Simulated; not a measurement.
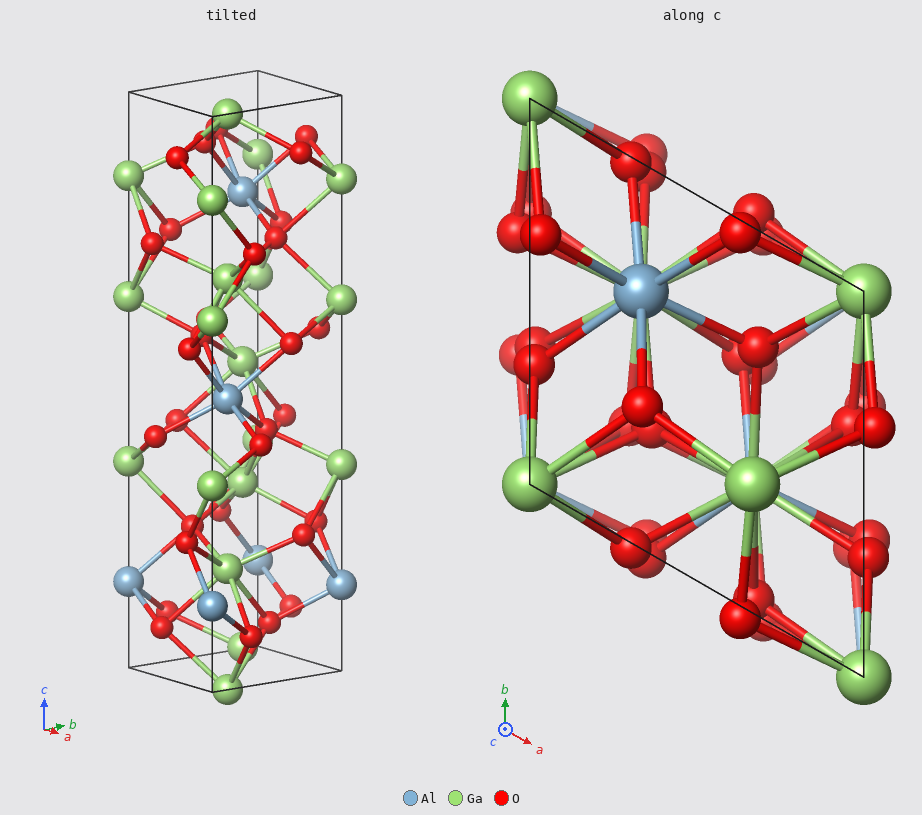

Crystal structure, ball-and-stick style, seen slightly off an axis and along the c axis. The conventional unit cell is drawn as a box.

AlGa3O6, space group R3 (No. 146), a = 4.929 Å, b = 4.929 Å, c = 13.325 Å, α = 90.00°, β = 90.00°, γ = 120.00°. It goes back to a structure type filled with these elements by a generator (whether the compound takes this form wasn't checked). Earlier steps of the study may have refined or changed the cell and positions. A calculation with the program used it as input.

This one geometry was computed with an electronic-structure code (DFT, plane waves, PAW) at five levels of theory: HSE06, r2SCAN, PBE0, PBE and PBE with spin-orbit coupling. It was relaxed beforehand with r2SCAN.

Question: Which level gives the highest pressure at this volume, and what does that say about its equilibrium volume?

Answer: Highest: PBE (9.0 GPa) and PBE with spin-orbit coupling (9.0 GPa), which points to the largest equilibrium volume. Lowest, with the smallest volume: HSE06 (-0.5 GPa) and PBE0 (-0.6 GPa). Levels within 0.5 GPa of each other can't be told apart.

Question: How does the band gap change with the level of theory?

Answer: PBE with spin-orbit coupling: a gap of 3.48 eV, indirect; PBE: a gap of 3.48 eV, indirect; r2SCAN: a gap of 4.20 eV, indirect; HSE06: a gap of 5.27 eV, indirect; PBE0: a gap of 5.99 eV, indirect.

Question: Collect the results in a table.

Answer:
| level | cutoff (eV) | k-mesh of the run's cell | gap (eV) | pressure (GPa) |
| --- | --- | --- | --- | --- |
| HSE06 | 420 | 4×4×4 | 5.27 | -0.5 |
| r2SCAN | 500 | 6×6×6 | 4.20 | 0.0 |
| PBE0 | 420 | 4×4×4 | 5.99 | -0.6 |
| PBE | 420 | 6×6×6 | 3.48 | 9.0 |
| PBE with spin-orbit coupling | 420 | 6×6×6 | 3.48 | 9.0 |

Gaps are taken on the k-mesh, the band path or extra points of each run.

Time and hardware: 5 timed runs behind this (inputs of 10 atoms) needed 16 to 67 s of wall time each (median 21 s), on 2 threads of AMD EPYC 7R13 (Zen 3), plus one NVIDIA H100 GPU for 3 of the runs. For example: PBE band structure, 16 s on 2 threads; r2SCAN single point, 21 s on 2 threads; HSE06 single point, 63 s on one NVIDIA H100 GPU, with 2 threads; PBE0 single point, 67 s on one NVIDIA H100 GPU, with 2 threads. The times give a sense of scale, and aren't a controlled comparison. The hosts were shared with other jobs. The program was a development build.
